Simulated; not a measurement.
# Na + FK (KNaF) radical: an exchange reaction of three atoms

Aim: map the energy of Na + FK (the system Na + FK), spin multiplicity 2 over two coordinates, and find its wells, ridges and stiffness.

Program: an electronic-structure code. Level of theory: UKS PBE0-D4/def2-SVPD. These are calculated values, not measurements.

## (1) Reference run: KF, relaxed

Input file input.yaml:

```yaml
crystal:
  periodic: [false, false, false]
  atoms:
    - { symbol: F, position_ang: [0.0, 0.0, 0.0] }
    - { symbol: K, position_ang: [2.63, 0.0, 0.0] }
basis:
  gaussian: { orbitals: def2-SVPD }
hamiltonian:
  xc: pbe0
  dispersion: d4
output:
  forces: true
relax:
  f_tol: 0.003
  max_steps: 120
```

Launch:

```bash
> dft run input.yaml --threads 1 --pin off --max-ram 2560MiB --backend cpu --events-out ev --progress --plain --runs-dir out
```

Log:

```text
Warning: RAYON_NUM_THREADS=1 ignored (pool sized by the plan → 1); use --threads N
The last accepted step is kept in <dir> (removed where the run ends without a failure and the disk answers)
Engine: dft, x86_64-unknown-linux-gnu
Functional definition: PBE0
  parameter a = 0.25
  parameter kappa = 0.804
  parameter beta = 0.06672455060314922
  exchange = (1 - a)*pbe_x(kappa = kappa, mu = beta*pi^2/3) + a*exact_x
  correlation = pbe_c(beta = beta)
513 factors; integrals over basis functions are off by at most 1.8e-4 eV
mean field evaluation 1: about -19027.0231 eV, gradient 4.8e1 eV
mean field evaluation 2: about -18732.7251 eV, gradient 1.8e2 eV
mean field evaluation 4: about -19031.2929 eV, gradient 1.6e0 eV
mean field evaluation 8: about -19031.3002 eV, gradient 1.1e-1 eV
mean field -19031.30019431 eV, -699.3873822624 hartree, gradient 2.3e-5 eV, S^2 0.000000; 0 other end points of the search recorded, 0 dependent functions left out
the calculation of the forces begins
reference -19031.30022488 eV, -699.3873833857 hartree; 14, 14 occupied and 36, 36 virtual orbitals, 513 factors
relax step   1: F+E_penalty+E_count = -19031.31125180 eV  Δ(F+E_penalty+E_count) = +0.000e0 eV  max|allowed force component| = 1.479e0 eV/Å  Δτ_max = 0.0000 Å  (24 SCF iters, accepted)
these checks for a lower state are left out or cut short: starts, cluster_reference, orbital_swaps, neighbouring_geometries, increment
513 factors; integrals over basis functions are off by at most 3.1e-4 eV
mean field evaluation 16: about -19031.7045 eV, gradient 2.2e-1 eV
mean field -19031.70360034 eV, -699.4022071603 hartree, gradient 4.5e-6 eV, S^2 0.000000; 0 other end points of the search recorded, 0 dependent functions left out
the calculation of the forces begins
reference -19031.70363054 eV, -699.4022082704 hartree; 14, 14 occupied and 36, 36 virtual orbitals, 513 factors
relax step   2: F+E_penalty+E_count = -19031.71452245 eV  Δ(F+E_penalty+E_count) = -4.033e-1 eV  max|allowed force component| = 1.755e-1 eV/Å  Δτ_max = 0.1950 Å  (26 SCF iters, accepted)
these checks for a lower state are left out or cut short: starts, cluster_reference, orbital_swaps, neighbouring_geometries, increment
513 factors; integrals over basis functions are off by at most 3.5e-4 eV
mean field -19031.70487644 eV, -699.4022540563 hartree, gradient 7.1e-5 eV, S^2 0.000000; 0 other end points of the search recorded, 0 dependent functions left out
the calculation of the forces begins
reference -19031.70490646 eV, -699.4022551594 hartree; 14, 14 occupied and 36, 36 virtual orbitals, 513 factors
relax step   3: F+E_penalty+E_count = -19031.71582656 eV  Δ(F+E_penalty+E_count) = -1.304e-3 eV  max|allowed force component| = 1.083e-1 eV/Å  Δτ_max = 0.0175 Å  (21 SCF iters, accepted)
these checks for a lower state are left out or cut short: starts, cluster_reference, orbital_swaps, neighbouring_geometries, increment
513 factors; integrals over basis functions are off by at most 3.4e-4 eV
mean field evaluation 32: about -19031.7056 eV, gradient 1.8e-5 eV
mean field -19031.70556755 eV, -699.4022794540 hartree, gradient 6.9e-5 eV, S^2 0.000000; 0 other end points of the search recorded, 0 dependent functions left out
the calculation of the forces begins
reference -19031.70559763 eV, -699.4022805596 hartree; 14, 14 occupied and 36, 36 virtual orbitals, 513 factors
relax step   4: F+E_penalty+E_count = -19031.71650751 eV  Δ(F+E_penalty+E_count) = -6.810e-4 eV  max|allowed force component| = 1.686e-3 eV/Å  Δτ_max = 0.0062 Å  (22 SCF iters, accepted)
513 factors; integrals over basis functions are off by at most 3.4e-4 eV
mean field -19031.70556755 eV, -699.4022794540 hartree, gradient 6.9e-5 eV, S^2 0.000000; 1 other end points of the search recorded, 0 dependent functions left out
the calculation of the forces begins
reference -19031.70559763 eV, -699.4022805596 hartree; 14, 14 occupied and 36, 36 virtual orbitals, 513 factors
Total energy: -19031.71653760 eV, -699.4026825959 hartree
Atom 0 at     0.206226    -0.000000     0.000000 Å, force    -0.001686     0.000000    -0.000000 eV/Å
Atom 1 at     2.423774     0.000000    -0.000000 Å, force     0.001686     0.000000     0.000000 eV/Å
Dipole moment:     1.878064    -0.000000     0.000000 e Å
```

Wall time 3 s (1 thread of Intel Xeon 6975P-C (Granite Rapids), shared host); peak memory 0.12 GiB.

Step by step:

```csv
step,energy from step 1 (eV),largest force component (eV/Å)
1,0.0000,1.4791
2,-0.4033,0.1755
3,-0.4046,0.1083
4,-0.4053,0.0017
```

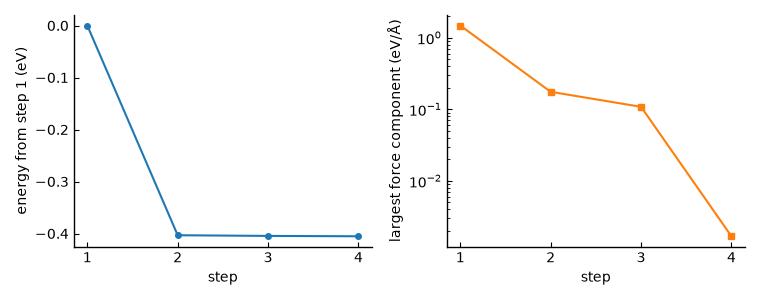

Energy and largest force along the relaxation.

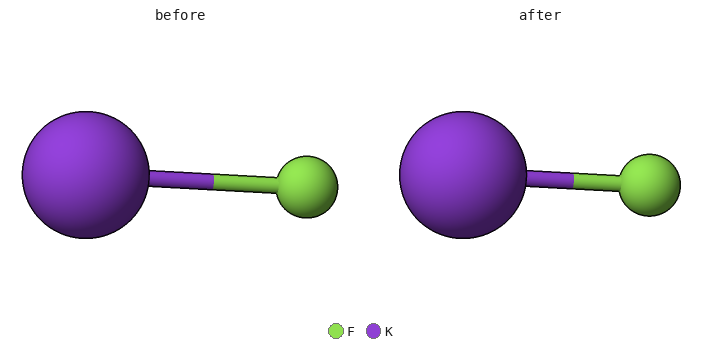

The geometry before (left) and after (right).

The bond:

```csv
bond,before (Å),after (Å),change (Å)
F1–K2,2.630,2.218,-0.412
```

## (2) Setting up the map

- distance Na1–F2: 16 values from 1.808 to 3.408 Å
- distance F2–K3: 16 values from 2.104 to 3.704 Å

Nothing else is relaxed (the angle Na1–F2–K3 is fixed at 180 degrees). Energies count from Na far from the relaxed FK (each part in its own basis).

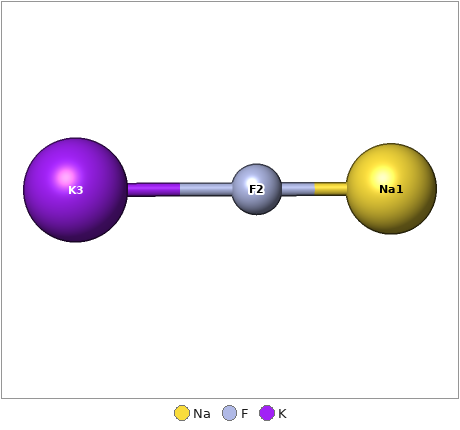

The geometry at distance Na1–F2 = 1.925 Å, distance F2–K3 = 2.590 Å.

Of the runs on the grid, 3 are shown in the steps below; the others differ only in the two coordinates.

## (3) Grid point distance Na1–F2 = 1.925 Å, distance F2–K3 = 2.590 Å

Input file input.yaml:

```yaml
crystal:
  periodic: [false, false, false]
  atoms:
    - { symbol: Na, position_ang: [-1.925, 0.0, 0.0] }
    - { symbol: F, position_ang: [0.0, 0.0, 0.0] }
    - { symbol: K, position_ang: [2.59, 0.0, 0.0] }
magnetization:
  spin_polarized: true
  initial_magnetization: 1
basis:
  gaussian: { orbitals: def2-SVPD }
hamiltonian:
  xc: pbe0
  dispersion: d4
output:
  forces: true
```

Launch:

```bash
> dft run input.yaml --threads 1 --pin off --max-ram 2560MiB --backend cpu --events-out ev --progress --plain --runs-dir out
```

Log:

```text
Warning: RAYON_NUM_THREADS=1 ignored (pool sized by the plan → 1); use --threads N
[... 7 set-up lines as earlier in the session ...]
639 factors; integrals over basis functions are off by at most 7.0e-4 eV
mean field evaluation 1: about -23439.6954 eV, gradient 3.4e1 eV
mean field evaluation 2: about -23333.2816 eV, gradient 1.5e2 eV
mean field evaluation 4: about -23443.9588 eV, gradient 2.2e0 eV
mean field evaluation 8: about -23444.0474 eV, gradient 2.5e-1 eV
mean field evaluation 16: about -23444.0492 eV, gradient 8.1e-4 eV
mean field evaluation 32: about -23443.2757 eV, gradient 3.2e0 eV
mean field -23444.04920564 eV, -861.5529173601 hartree, gradient 5.1e-5 eV, S^2 0.750153; 3 other end points of the search recorded, 0 dependent functions left out
the calculation of the forces begins
reference -23444.04924407 eV, -861.5529187722 hartree; 20, 19 occupied and 48, 49 virtual orbitals, 639 factors
Total energy: -23444.07289051 eV, -861.5537877631 hartree
Atom 0 at    -1.925000     0.000000     0.000000 Å, force    -0.825067    -0.000000    -0.000000 eV/Å
Atom 1 at     0.000000     0.000000     0.000000 Å, force     1.535913     0.000000    -0.000000 eV/Å
Atom 2 at     2.590000     0.000000     0.000000 Å, force    -0.710846    -0.000000     0.000000 eV/Å
Dipole moment:     0.389232     0.000000     0.000000 e Å
```

It took 5.5 s on 1 thread of Intel Xeon 6975P-C (Granite Rapids), shared host; peak memory 0.19 GiB.

On the map this point reads −93 kJ/mol.

## (4) Grid point distance Na1–F2 = 3.136 Å, distance F2–K3 = 2.590 Å

input.yaml: that of step 3 with these lines changed.

```diff
@@ -3,3 +3,3 @@
   atoms:
-    - { symbol: Na, position_ang: [-1.925, 0.0, 0.0] }
+    - { symbol: Na, position_ang: [-3.136, 0.0, 0.0] }
     - { symbol: F, position_ang: [0.0, 0.0, 0.0] }
```

Launch:

```bash
> dft run input.yaml --threads 1 --pin off --max-ram 2560MiB --backend cpu --events-out ev --progress --plain --runs-dir out
```

Log:

```text
Warning: RAYON_NUM_THREADS=1 ignored (pool sized by the plan → 1); use --threads N
[... 7 set-up lines as earlier in the session ...]
639 factors; integrals over basis functions are off by at most 7.4e-4 eV
mean field evaluation 1: about -23438.8088 eV, gradient 3.4e1 eV
mean field evaluation 2: about -23160.9499 eV, gradient 1.4e2 eV
mean field evaluation 4: about -23443.1925 eV, gradient 1.1e0 eV
mean field evaluation 8: about -23443.2430 eV, gradient 3.5e-2 eV
mean field evaluation 16: about -23443.2431 eV, gradient 2.8e-5 eV
mean field evaluation 32: about -23443.2431 eV, gradient 6.5e-3 eV
mean field -23443.24310018 eV, -861.5232935306 hartree, gradient 3.5e-5 eV, S^2 0.750127; 3 other end points of the search recorded, 0 dependent functions left out
the calculation of the forces begins
reference -23443.24314635 eV, -861.5232952275 hartree; 20, 19 occupied and 48, 49 virtual orbitals, 639 factors
Total energy: -23443.30123384 eV, -861.5254299034 hartree
Atom 0 at    -3.136000     0.000000     0.000000 Å, force     0.579808     0.000000    -0.000000 eV/Å
Atom 1 at     0.000000     0.000000     0.000000 Å, force     0.637872    -0.000000     0.000000 eV/Å
Atom 2 at     2.590000     0.000000     0.000000 Å, force    -1.217680     0.000000    -0.000000 eV/Å
Dipole moment:     2.268792     0.000000     0.000000 e Å
```

Wall time 6 s (1 thread of Intel Xeon 6975P-C (Granite Rapids), shared host); peak memory 0.19 GiB.

That is −18 kJ/mol from the zero.

## (5) The run at distance Na1–F2 = 2.005 Å, distance F2–K3 = 2.301 Å

Input file input.yaml:

```yaml
crystal:
  periodic: [false, false, false]
  atoms:
    - { symbol: Na, position_ang: [-2.005, 0.0, 0.0] }
    - { symbol: F, position_ang: [0.0, 0.0, 0.0] }
    - { symbol: K, position_ang: [2.301, 0.0, 0.0] }
magnetization:
  spin_polarized: true
  initial_magnetization: 1
basis:
  gaussian: { orbitals: def2-SVPD }
hamiltonian:
  xc: pbe0
  dispersion: d4
output:
  forces: true
```

Launch:

```bash
> dft run input.yaml --threads 1 --pin off --max-ram 2560MiB --backend cpu --events-out ev --progress --plain --runs-dir out
```

Log:

```text
Warning: RAYON_NUM_THREADS=1 ignored (pool sized by the plan → 1); use --threads N
[... 7 set-up lines as earlier in the session ...]
639 factors; integrals over basis functions are off by at most 7.3e-4 eV
mean field evaluation 1: about -23439.8861 eV, gradient 3.4e1 eV
mean field evaluation 2: about -23380.0265 eV, gradient 1.3e2 eV
mean field evaluation 4: about -23444.1514 eV, gradient 1.4e0 eV
mean field evaluation 8: about -23444.2141 eV, gradient 4.5e-2 eV
mean field evaluation 16: about -23444.2142 eV, gradient 1.8e-4 eV
mean field evaluation 32: about -23443.3740 eV, gradient 2.9e0 eV
mean field -23444.21421105 eV, -861.5589811970 hartree, gradient 5.1e-5 eV, S^2 0.750136; 6 other end points of the search recorded, 0 dependent functions left out
the calculation of the forces begins
reference -23444.21424915 eV, -861.5589825970 hartree; 20, 19 occupied and 48, 49 virtual orbitals, 639 factors
Total energy: -23444.23683561 eV, -861.5598126343 hartree
Atom 0 at    -2.005000     0.000000     0.000000 Å, force    -0.227242    -0.000000    -0.000000 eV/Å
Atom 1 at     0.000000     0.000000     0.000000 Å, force     0.164894     0.000000     0.000000 eV/Å
Atom 2 at     2.301000     0.000000     0.000000 Å, force     0.062348    -0.000000    -0.000000 eV/Å
Dipole moment:     0.957775    -0.000000    -0.000000 e Å
```

Run time: 7.5 s. Hardware: 1 thread of Intel Xeon 6975P-C (Granite Rapids), shared host; peak memory 0.2 GiB.

That is −109 kJ/mol from the zero.

## (6) The map

256 points were computed. Energies in kJ/mol, from Na far from the relaxed FK (each part in its own basis); the table lists every other line.

```tsv
distance F2–K3 (Å) ↓, distance Na1–F2 (Å) →	1.808	1.925	2.095	2.294	2.515	2.752	3.005	3.271
3.567	−18	−33	−28	−8	19	45	71	93
3.301	−31	−46	−44	−25	0	24	48	69
3.048	−44	−61	−60	−43	−19	3	25	44
2.811	−59	−76	−77	−62	−41	−20	0	16
2.590	−75	−93	−95	−81	−62	−44	−26	−11
2.391	−84	−103	−106	−95	−78	−62	−46	−32
2.221	−81	−101	−106	−96	−80	−66	−52	−40
2.104	−67	−88	−93	−84	−69	−57	−44	−32
```

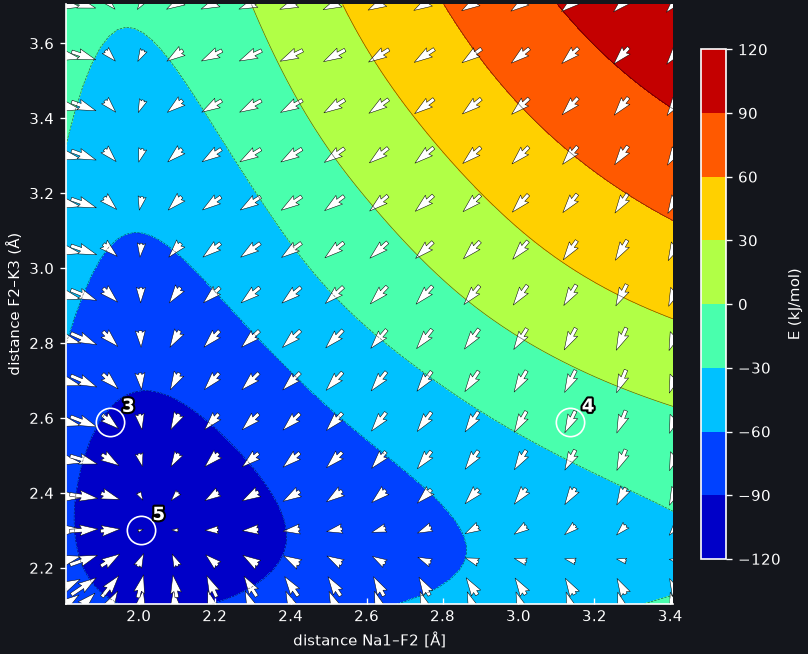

The map; numbers mark the steps of this session that print a point's run. In the figure: filled contours, arrows along the force (downhill), longer where it is stronger. Between grid points the surface is interpolated.

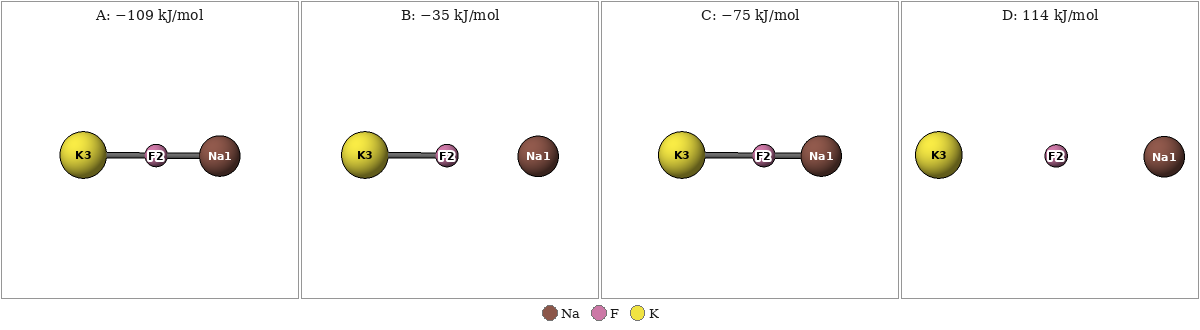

Structures on the grid, at one scale: A at distance Na1–F2 = 2.005 Å, distance F2–K3 = 2.301 Å; B at distance Na1–F2 = 2.877 Å, distance F2–K3 = 2.590 Å; C at distance Na1–F2 = 1.808 Å, distance F2–K3 = 2.590 Å; D at distance Na1–F2 = 3.408 Å, distance F2–K3 = 3.704 Å.

The dipole moment (D) at each point:

```
distance F2–K3 (Å) ↓, distance Na1–F2 (Å) →  1.808  1.925  2.095  2.294  2.515  2.752  3.005  3.271
                                      3.567    5.3    4.3    2.8    1.1    0.6    2.4    4.3    6.1
                                      3.301    3.7    2.7    1.4    0.2    2.0    3.8    5.6    7.4
                                      3.048    2.1    1.2    0.1    1.7    3.4    5.2    7.0    8.9
                                      2.811    0.5    0.3    1.6    3.2    4.9    6.7    8.6   10.4
                                      2.590    1.0    1.9    3.1    4.7    6.4    8.2   10.0   11.7
                                      2.391    2.5    3.3    4.6    6.1    7.8    9.5   11.1   12.2
                                      2.221    3.8    4.6    5.9    7.3    8.9   10.3   11.3   11.9
                                      2.104    4.7    5.5    6.7    8.0    9.3   10.4   11.1   11.3
```

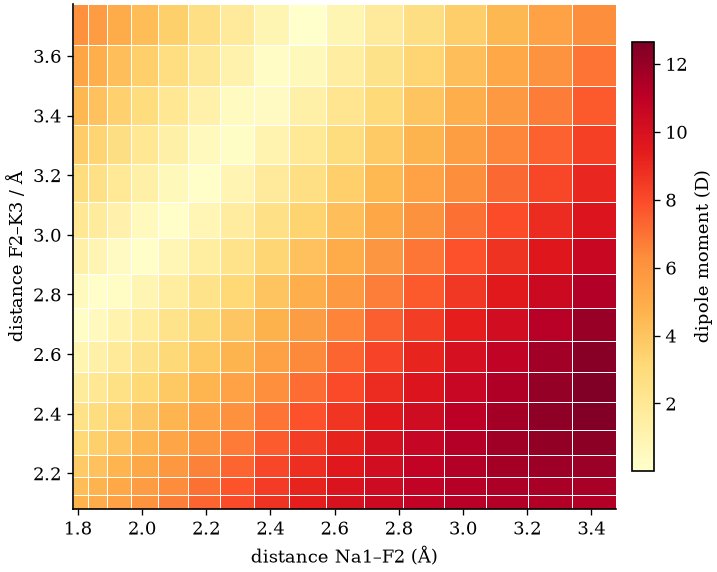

The dipole moment over the grid. In the figure: one coloured cell a grid point.

On the same grid, largest force on an atom (eV/Å):

```tsv
distance F2–K3 (Å) ↓, distance Na1–F2 (Å) →	1.808	1.925	2.095	2.294	2.515	2.752	3.005	3.271
3.567	2.67	0.95	0.78	1.25	1.21	1.11	0.97	0.86
3.301	2.84	1.13	0.70	1.17	1.12	1.03	0.94	1.01
3.048	2.98	1.27	0.69	1.07	1.04	0.95	1.00	1.09
2.811	3.23	1.52	0.83	0.97	1.01	1.10	1.19	1.28
2.590	3.23	1.54	0.77	0.87	0.96	1.07	1.17	1.26
2.391	2.89	1.20	0.37	0.79	0.76	0.68	0.78	0.86
2.221	2.74	0.99	0.80	1.18	1.08	0.85	0.69	0.51
2.104	2.81	1.89	1.97	2.36	2.28	2.03	1.91	1.74
```

## (7) What came out

```
                       quantity                                                                                                                                                 value
                   lowest point                                                                                      distance Na1–F2 = 2.005 Å, distance F2–K3 = 2.301 Å, −109 kJ/mol
         highest computed point                                                                      distance Na1–F2 = 3.408 Å, distance F2–K3 = 3.704 Å, 222 kJ/mol above the lowest
              dipole moment (D)    0.0 at distance Na1–F2 = 2.515 Å, distance F2–K3 = 3.704 Å to 12.6 at distance Na1–F2 = 3.408 Å, distance F2–K3 = 2.488 Å; 4.6 at the lowest point
largest force on an atom (eV/Å)  0.23 at distance Na1–F2 = 2.005 Å, distance F2–K3 = 2.301 Å to 3.26 at distance Na1–F2 = 1.808 Å, distance F2–K3 = 2.698 Å; 0.23 at the lowest point
        time for the whole task                                                                                                                       29 min on 1 thread, shared host
```

What this shows: The lowest computed point is at distance Na1–F2 = 2.005 Å, distance F2–K3 = 2.301 Å, −109 kJ/mol from Na far from the relaxed FK (each part in its own basis). No other kind of well shows on this grid. The highest computed point, distance Na1–F2 = 3.408 Å, distance F2–K3 = 3.704 Å, lies 222 kJ/mol above the lowest. Round the minimum the two coordinates are nearly uncoupled.
